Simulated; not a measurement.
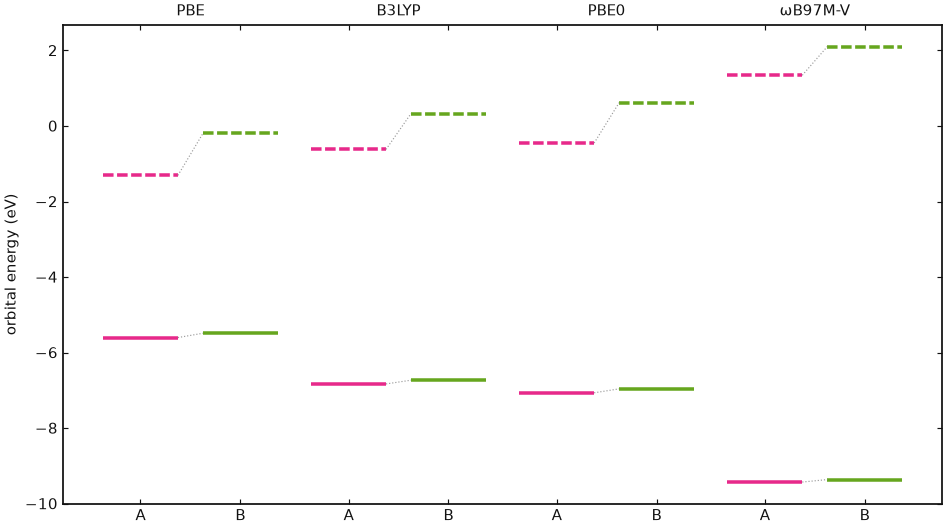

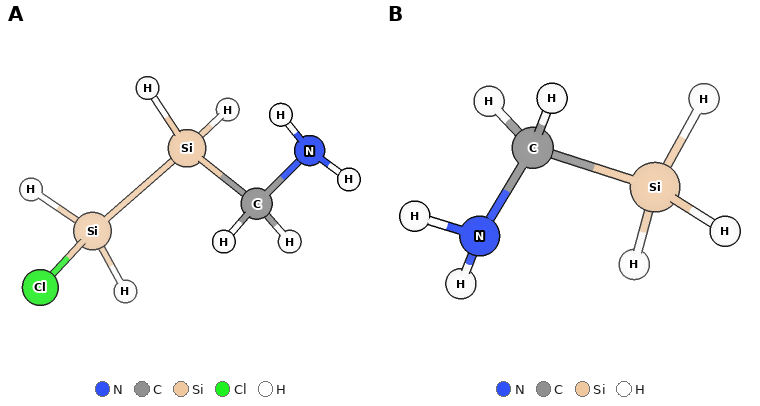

One change: A, CH₈ClNSi₂ (SMILES NC[SiH2][SiH2]Cl), becomes B, CH₇NSi (SMILES NC[SiH3]). SiH₂Cl (bound through Si) on Si is replaced by H. HOMO (solid) and LUMO (dashed) computed in def2-TZVPP at PBE0-D4/def2-TZVP geometries, both minima by their frequencies, gas phase. Empty levels above zero depend strongly on the basis.

What does the change do to HOMO and LUMO?

PBE: the HOMO rises by 0.11 eV, the LUMO rises by 1.11 eV, and the separation goes from 4.30 to 5.29 eV. B3LYP: the HOMO rises by 0.10 eV, the LUMO rises by 0.95 eV, and the separation goes from 6.21 to 7.06 eV. PBE0: the HOMO rises by 0.10 eV, the LUMO rises by 1.07 eV, and the separation goes from 6.61 to 7.58 eV. ωB97M-V: the HOMO rises by 0.07 eV, the LUMO rises by 0.76 eV, and the separation goes from 10.77 to 11.46 eV.

Do the functionals agree on the effect?

They agree on the direction for both levels; the HOMO shift lies between 0.07 and 0.11 eV and the LUMO shift between 0.76 and 1.11 eV, while the separations themselves differ by up to 6.5 eV between functionals.

Known limits of this run: one conformer of each flexible molecule.
